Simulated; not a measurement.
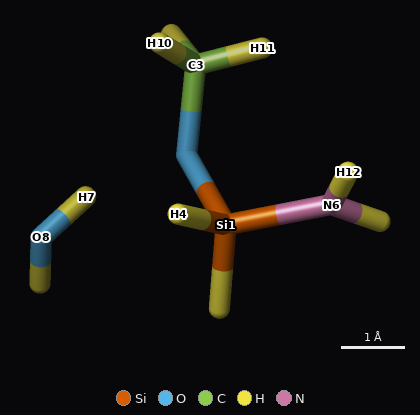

Fig. 1: The structure as given in the input (stick view, seen at a tilt; atoms are numbered from 1 in the order of the input). Bond lengths as drawn: C–H 1.10 to 1.11 Å, C–O 1.46 Å, H–N 1.02 Å, H–O 0.99 to 1.00 Å, H–Si 1.50 to 1.51 Å, N–Si 1.76 Å and O–Si 1.78 Å.

Nudged elastic band, with input and output: CH9NO2Si (part 1 of 2)

System: CH9NO2Si.
Method: RKS PBE-D4/6-31G.

One setting was made poor on purpose. It belongs to a series of runs on one base structure; here: band between the two ends. Figures and captions count atoms from 1; the log counts them from 0 in places.

**The input**
```yaml
crystal:
  periodic: [false, false, false]
  atoms:
    - { symbol: Si, position_ang: [-0.999453, 0.020655, -0.374447] }
    - { symbol: O, position_ang: [0.737657, 0.30994, -0.087605] }
    - { symbol: C, position_ang: [1.543865, -0.733503, 0.544015] }
    - { symbol: H, position_ang: [-1.730165, -0.115078, 0.940171] }
    - { symbol: H, position_ang: [-1.37405, 1.182771, -1.248166] }
    - { symbol: "N", position_ang: [-1.302125, -1.490491, -1.229918] }
    - { symbol: H, position_ang: [0.565746, 1.837817, 0.742854] }
    - { symbol: O, position_ang: [0.012925, 2.584721, 1.125018] }
    - { symbol: H, position_ang: [2.583391, -0.374875, 0.55563] }
    - { symbol: H, position_ang: [1.214623, -0.926182, 1.583332] }
    - { symbol: H, position_ang: [1.487925, -1.673536, -0.033754] }
    - { symbol: H, position_ang: [-1.601943, -2.336595, -0.754896] }
    - { symbol: H, position_ang: [-1.148393, -1.602883, -2.227828] }
    - { symbol: H, position_ang: [0.009996, 3.317237, 0.465592] }
basis:
  gaussian: { orbitals: "6-31G" }
hamiltonian:
  xc: pbe
  dispersion: d4
neb:
  order_check: false
  images: 5
  f_tol: 0.2
  max_iterations: 60
  final_atoms:
    - { symbol: Si, position_ang: [-1.85538772, 0.89256309, -0.31231636] }
    - { symbol: O, position_ang: [1.28360467, 0.20519432, -0.13841379] }
    - { symbol: C, position_ang: [2.21822596, -0.54579212, 0.68609934] }
    - { symbol: H, position_ang: [-3.17034714, 0.82068611, 0.42839484] }
    - { symbol: H, position_ang: [-2.02110121, 1.5353871, -1.67970352] }
    - { symbol: "N", position_ang: [-1.21177445, -0.76670906, -0.73754507] }
    - { symbol: H, position_ang: [0.48654921, -0.37207101, -0.43302221] }
    - { symbol: O, position_ang: [-0.72535773, 1.64321755, 0.75246082] }
    - { symbol: H, position_ang: [1.7398047, -0.96434419, 1.59416402] }
    - { symbol: H, position_ang: [2.68668922, -1.37051781, 0.11645765] }
    - { symbol: H, position_ang: [3.00702493, 0.15446493, 0.99665447] }
    - { symbol: H, position_ang: [-1.41896168, -1.54764272, -0.11019746] }
    - { symbol: H, position_ang: [-1.25437073, -1.04795556, -1.71993857] }
    - { symbol: H, position_ang: [0.23540097, 1.36351737, 0.55690382] }
  initial_path:
    images:
      - { positions_ang: [[-0.999453, 0.020655, -0.374447], [0.737657, 0.30994, -0.087605], [1.543865, -0.733503, 0.544015], [-1.730165, -0.115078, 0.940171], [-1.37405, 1.182771, -1.248166], [-1.302125, -1.490491, -1.229918], [0.565746, 1.837817, 0.742854], [0.012925, 2.584721, 1.125018], [2.583391, -0.374875, 0.55563], [1.214623, -0.926182, 1.583332], [1.487925, -1.673536, -0.033754], [-1.601943, -2.336595, -0.754896], [-1.148393, -1.602883, -2.227828], [0.009996, 3.317237, 0.465592]] }
      - { positions_ang: [[-1.02417336, 0.13722878, -0.33597786], [0.82141707, 0.31937357, -0.10217212], [1.55916922, -0.73098284, 0.53845892], [-1.69998116, -0.06530313, 0.97188552], [-1.34055847, 1.2060977, -1.29745947], [-1.31907486, -1.37404066, -1.16998491], [0.59696134, 1.67938284, 0.68047773], [-0.12696484, 2.39453917, 1.01970519], [2.60740683, -0.41910883, 0.59489504], [1.18807776, -0.92250516, 1.55767093], [1.48990433, -1.65942931, -0.04963916], [-1.51401676, -2.22767497, -0.68348247], [-1.12874978, -1.50102266, -2.15529571], [-0.10941835, 3.1634435, 0.43091638]] }
      - { positions_ang: [[-1.04889372, 0.25380257, -0.29750871], [0.90517714, 0.32880715, -0.11673925], [1.57447345, -0.72846268, 0.53290283], [-1.66979731, -0.01552827, 1.00360004], [-1.30706693, 1.2294244, -1.34675294], [-1.33602472, -1.25759031, -1.11005182], [0.62817668, 1.52094867, 0.61810147], [-0.26685468, 2.20435735, 0.91439237], [2.63142267, -0.46334266, 0.63416007], [1.16153253, -0.91882831, 1.53200986], [1.49188366, -1.64532263, -0.06552431], [-1.42609052, -2.11875495, -0.61206894], [-1.10910655, -1.39916233, -2.08276342], [-0.2288327, 3.00964999, 0.39624076]] }
      - { positions_ang: [[-1.07361408, 0.37037635, -0.25903957], [0.98893722, 0.33824072, -0.13130637], [1.58977767, -0.72594252, 0.52734675], [-1.63961347, 0.0342466, 1.03531456], [-1.2735754, 1.25275111, -1.39604641], [-1.35297458, -1.14113997, -1.05011874], [0.65939202, 1.36251451, 0.5557252], [-0.40674451, 2.01417552, 0.80907956], [2.6554385, -0.50757649, 0.67342511], [1.13498729, -0.91515147, 1.50634878], [1.493863, -1.63121594, -0.08140947], [-1.33816429, -2.00983492, -0.54065541], [-1.08946333, -1.29730199, -2.01023113], [-0.34824704, 2.85585649, 0.36156514]] }
      - { positions_ang: [[-1.33420529, 0.5444386, -0.2767985], [1.0871597, 0.29389192, -0.13367551], [1.79926043, -0.66589239, 0.58026428], [-2.14985803, 0.2963931, 0.83300799], [-1.52275067, 1.3469631, -1.49059878], [-1.30590787, -1.01632967, -0.94592751], [0.60177775, 0.78431933, 0.22614273], [-0.51294892, 1.89052287, 0.79020664], [2.35022723, -0.65983239, 0.98033808], [1.65222127, -1.06694025, 1.04305174], [1.99825031, -1.03598898, 0.27794518], [-1.36509675, -1.85577085, -0.39716943], [-1.14443246, -1.21418651, -1.91346695], [-0.15369771, 2.35841012, 0.42667803]] }
      - { positions_ang: [[-1.59479651, 0.71850085, -0.29455743], [1.18538218, 0.24954312, -0.13604465], [2.0087432, -0.60584226, 0.63318181], [-2.66010258, 0.5585396, 0.63070141], [-1.77192594, 1.4411751, -1.58515115], [-1.25884116, -0.89151936, -0.84173629], [0.54416348, 0.20612416, -0.10343974], [-0.61915332, 1.76687021, 0.77133373], [2.04501596, -0.81208829, 1.28725105], [2.16945524, -1.21872903, 0.5797547], [2.50263762, -0.44076203, 0.63729983], [-1.39202921, -1.70170679, -0.25368344], [-1.1994016, -1.13107104, -1.81670276], [0.04085163, 1.86096374, 0.49179093]] }
      - { positions_ang: [[-1.85538772, 0.89256309, -0.31231636], [1.28360467, 0.20519432, -0.13841379], [2.21822596, -0.54579212, 0.68609934], [-3.17034714, 0.82068611, 0.42839484], [-2.02110121, 1.5353871, -1.67970352], [-1.21177445, -0.76670906, -0.73754507], [0.48654921, -0.37207101, -0.43302221], [-0.72535773, 1.64321755, 0.75246082], [1.7398047, -0.96434419, 1.59416402], [2.68668922, -1.37051781, 0.11645765], [3.00702493, 0.15446493, 0.99665447], [-1.41896168, -1.54764272, -0.11019746], [-1.25437073, -1.04795556, -1.71993857], [0.23540097, 1.36351737, 0.55690382]] }
```

Command:
```bash
dft run input.yaml --threads 1 --pin off --max-ram 2048MiB --backend cpu --events-out ev --progress --plain --runs-dir out
```

**Output**
```
Engine: dft, x86_64-unknown-linux-gnu
Functional definition: PBE
  parameter kappa = 0.804
  parameter beta = 0.06672455060314922
  exchange = pbe_x(kappa = kappa, mu = beta*pi^2/3)
  correlation = pbe_c(beta = beta)
922 factors; integrals over basis functions are off by at most 1.6e-4 eV
mean field evaluation 1: about -14615.6601 eV, gradient 8.9e1 eV
mean field evaluation 2: about -14565.8260 eV, gradient 1.7e2 eV
mean field evaluation 4: about -14630.6919 eV, gradient 1.0e1 eV
mean field evaluation 8: about -14630.9406 eV, gradient 1.7e-1 eV
mean field evaluation 16: about -14630.9213 eV, gradient 3.8e-5 eV
mean field -14630.92132161 eV, -537.6764413743 hartree, gradient 3.8e-5 eV, S^2 0.000000; 0 other end points of the search recorded, 0 dependent functions left out
the calculation of the forces begins
reference -14630.92135480 eV, -537.6764425942 hartree; 26, 26 occupied and 41, 41 virtual orbitals, 922 factors
922 factors; integrals over basis functions are off by at most 1.6e-4 eV
mean field evaluation 32: about -14631.1722 eV, gradient 2.3e-4 eV
mean field -14631.17218011 eV, -537.6856602542 hartree, gradient 4.7e-5 eV, S^2 0.000000; 0 other end points of the search recorded, 0 dependent functions left out
[... from here on the field's lines of each further geometry are left out, up to the last ...]
NEB iter   1: max|band force component| = 1.575e2 eV/Å  barrier→ = 52.7166 eV  barrier← = 52.9617 eV  Δτ_max = 0.2000 Å  (183 SCF iters)
NEB iter   2: max|band force component| = 1.005e2 eV/Å  barrier→ = 34.3271 eV  barrier← = 34.5721 eV  Δτ_max = 0.2000 Å  (150 SCF iters)
NEB iter   3: max|band force component| = 3.276e1 eV/Å  barrier→ = 13.7669 eV  barrier← = 14.0119 eV  Δτ_max = 0.1988 Å  (149 SCF iters)
NEB iter   4: max|band force component| = 1.568e1 eV/Å  barrier→ = 6.4531 eV  barrier← = 6.6981 eV  Δτ_max = 0.2000 Å  (150 SCF iters)
NEB iter   5: max|band force component| = 7.868e0 eV/Å  barrier→ = 2.3172 eV  barrier← = 2.5622 eV  Δτ_max = 0.1995 Å  (146 SCF iters)
NEB iter   6: max|band force component| = 3.374e0 eV/Å  barrier→ = 1.0560 eV  barrier← = 1.3010 eV  Δτ_max = 0.1985 Å  (141 SCF iters)
NEB iter   7: max|band force component| = 3.422e0 eV/Å  barrier→ = 1.0120 eV  barrier← = 1.2570 eV  Δτ_max = 0.1015 Å  (142 SCF iters)
NEB iter   8: max|band force component| = 1.297e0 eV/Å  barrier→ = 0.8892 eV  barrier← = 1.1342 eV  Δτ_max = 0.1665 Å  (140 SCF iters)
NEB iter   9: max|band force component| = 1.206e0 eV/Å  barrier→ = 0.8094 eV  barrier← = 1.0545 eV  Δτ_max = 0.1922 Å  (139 SCF iters)
NEB iter  10: max|band force component| = 1.047e0 eV/Å  barrier→ = 0.7501 eV  barrier← = 0.9951 eV  Δτ_max = 0.1546 Å  (143 SCF iters)
NEB iter  11: max|band force component| = 4.116e-1 eV/Å  barrier→ = 0.6994 eV  barrier← = 0.9445 eV  CI = image 2  Δτ_max = 0.1367 Å  (140 SCF iters)
NEB iter  12: max|band force component| = 3.860e-1 eV/Å  barrier→ = 0.6538 eV  barrier← = 0.8988 eV  CI = image 2  Δτ_max = 0.1997 Å  (139 SCF iters)
NEB iter  13: max|band force component| = 2.574e-1 eV/Å  barrier→ = 0.6094 eV  barrier← = 0.8545 eV  CI = image 2  Δτ_max = 0.2000 Å  (127 SCF iters)
NEB iter  14: max|band force component| = 1.106e0 eV/Å  barrier→ = 0.8138 eV  barrier← = 1.0588 eV  CI = image 2  Δτ_max = 0.1004 Å  (143 SCF iters)
NEB iter  15: max|band force component| = 8.681e-1 eV/Å  barrier→ = 0.7558 eV  barrier← = 1.0008 eV  CI = image 2  Δτ_max = 0.1969 Å  (138 SCF iters)
NEB iter  16: max|band force component| = 3.254e-1 eV/Å  barrier→ = 0.6633 eV  barrier← = 0.9083 eV  CI = image 2  Δτ_max = 0.1969 Å  (144 SCF iters)
NEB iter  17: max|band force component| = 2.874e-1 eV/Å  barrier→ = 0.6502 eV  barrier← = 0.8953 eV  CI = image 2  Δτ_max = 0.1181 Å  (139 SCF iters)
NEB iter  18: max|band force component| = 2.010e-1 eV/Å  barrier→ = 0.6408 eV  barrier← = 0.8859 eV  CI = image 2  Δτ_max = 0.1535 Å  (132 SCF iters)
the calculation of the forces begins
reference -14631.12005046 eV, -537.6837445249 hartree; 26, 26 occupied and 41, 41 virtual orbitals, 922 factors
922 factors; integrals over basis functions are off by at most 1.6e-4 eV
mean field evaluation 832: about -14630.2794 eV, gradient 2.3e-5 eV
mean field -14630.27941787 eV, -537.6528518471 hartree, gradient 2.3e-5 eV, S^2 0.000000; 1 other end points of the search recorded, 0 dependent functions left out
the calculation of the forces begins
reference -14630.27945102 eV, -537.6528530653 hartree; 26, 26 occupied and 41, 41 virtual orbitals, 922 factors
NEB iter  19: max|band force component| = 1.792e-1 eV/Å  barrier→ = 0.6307 eV  barrier← = 0.8758 eV  CI = image 2  Δτ_max = 0.0000 Å  (272 SCF iters)
```

The PBE-D4/6-31G path search behind this (14 atoms in its input) took 4.5 min of wall time on one thread of Intel Xeon Platinum 8488C (Sapphire Rapids). The host was shared, so the time is rough. The program was a development build.
